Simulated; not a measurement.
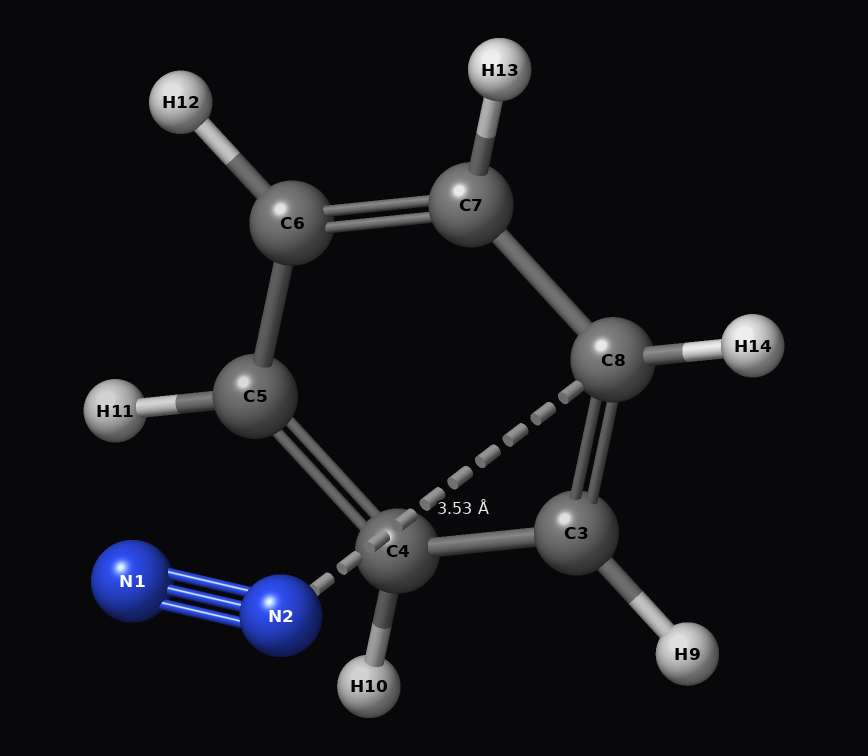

Two molecules or ions; the broken line marks their closest contact (measured against van der Waals radii). The computed structure is the end point of a PBE0-D4/def2-TZVP optimisation. No frequency run is at hand to confirm it as a minimum. Program: an electronic-structure code.

Question: Which two species are they?

Answer: N2 and C6H6 (`N#N.c1ccccc1`).

Give the counterpoise-corrected interaction energy (kcal/mol, monomers kept as in the pair) with CCSD(T)/CBS (MP2 limit from def2-TZVPPD and def2-QZVPPD plus CCSD(T) − MP2); PBE-D4/STO-3G; BLYP-D4/def2-TZVPPD; ωB97M-V/def2-SVP; PBE0-D4/def2-SVP; B3LYP-D4/6-31G; RHF-CCSD(T) (frozen core)/def2-TZVPPD.

```tsv
level	interaction energy (kcal/mol)
CCSD(T)/CBS (MP2 limit from def2-TZVPPD and def2-QZVPPD plus CCSD(T) − MP2)	−1.5
PBE-D4/STO-3G	−1.5
BLYP-D4/def2-TZVPPD	−1.0
ωB97M-V/def2-SVP	−1.6
PBE0-D4/def2-SVP	−1.4
B3LYP-D4/6-31G	−1.3
RHF-CCSD(T) (frozen core)/def2-TZVPPD	−1.3
```

Run times: 18 of the runs behind this (inputs of 2 to 14 atoms) took 0.7 to 29 s of wall time each (median 2.2 s), on 2 threads of AMD EPYC 7R13, plus one NVIDIA H100 GPU for 6 of the runs. The hosts and some GPUs were shared with other jobs. The program was a development build.
